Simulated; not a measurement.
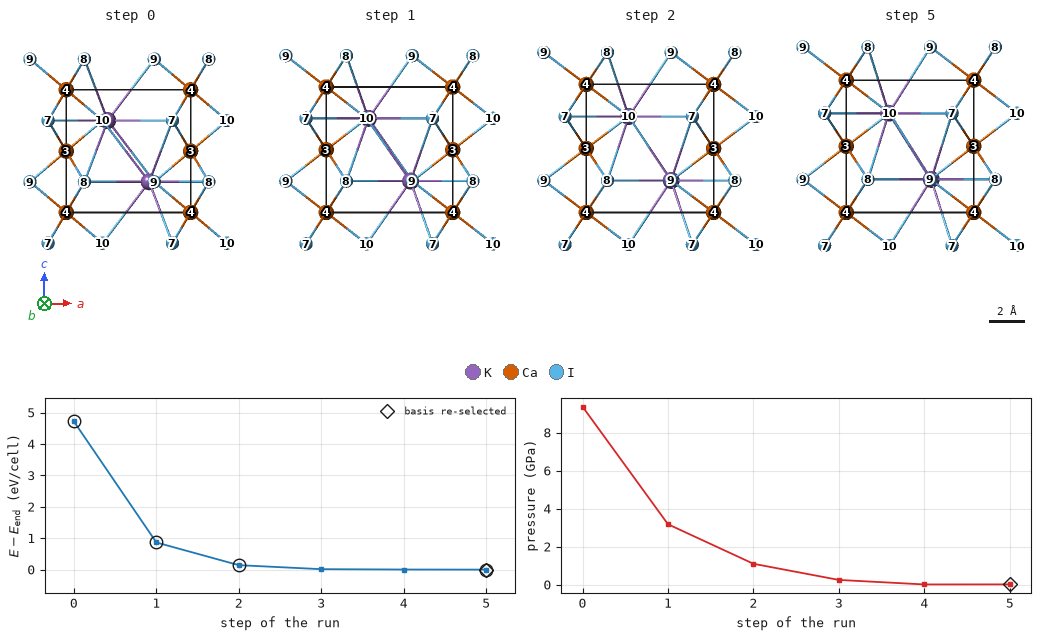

Frames of a relaxation of a crystal of KCaI₃ (built on the hexagonal perovskite (2H) type) (coarse preliminary run), marked on the history of the run. A ball-and-stick model of the cell of the calculation, seen along the b axis.

Case: hexagonal perovskite (2H) type (P6_3/mmc, No. 194).

The calculation used DFT PBE, scalar-relativistic, plane waves, PAW. (plane-wave cutoff 420 eV; k-point mesh 3 × 3 × 4; occupations gaussian; smearing width 0.1 eV; no spin polarisation; cell and atoms relaxed; force threshold 0.04 eV/Å; at most 70 steps)

Q: Describe the path.

A: Over 4 accepted moves (5 points after the start) the energy falls by 4.717 eV per cell of the calculation. The largest force component goes from 3.9 to 0.0029 eV/Å. Pressure: 9.37 GPa at the start and 0.02 GPa at the end. The SCF was repeated once at an unchanged geometry on a basis and grid sized afresh for the cell, which shifted the energy by 3.1 meV per cell of the calculation at most. The largest moves relative to the cell, 0.35 Å, are those of I atoms. K and Ca stay in place. Cell: a = b 8.227 → 8.435 Å (+2.5 %), c 7.029 → 7.583 Å (+7.9 %). Volume +13.4 %. Near-neighbour distances that change, for instance: Ca–I 2.723 → 3.122 Å, Ca–Ca 3.514 → 3.792 Å, I–K 4.124 → 4.218 Å, I–K 4.413 → 4.482 Å. Bond angles that change, for instance: I–K–I 68.2° → 58.8°, I–K–I 171.8° → 178.8°, K–I–K 171.8° → 178.8°. The space group stays P6_3/mmc (No. 194). Cost: 57 s on 1 thread of Intel(R) Xeon(R) 6975P-C (Granite Rapids), with other jobs on the host, peak memory 0.85 GiB. From step 0 to 1: I atoms move most (0.20 Å), volume +5.8 %, energy −3.853 eV per cell of the calculation. From step 1 to 2: I atoms move most (0.10 Å), volume +3.5 %, energy −0.722 eV per cell of the calculation. From step 2 to 5: I atoms move most (0.05 Å), volume +3.6 %, energy −0.142 eV per cell of the calculation.

```tsv
step	E − E(0), meV/atom	largest force component, eV/Å	pressure, GPa	volume, Å³/atom	note
0	0.00	3.9210	9.37	41.203	
1	-385.27	1.3218	3.18	43.594	
2	-457.52	0.4319	1.10	45.103	
3	-470.25	0.0723	0.25	46.156	
4	-471.38	0.0031	0.01	46.725	
5	-471.69	0.0029	0.02	46.725	same geometry, new basis
```
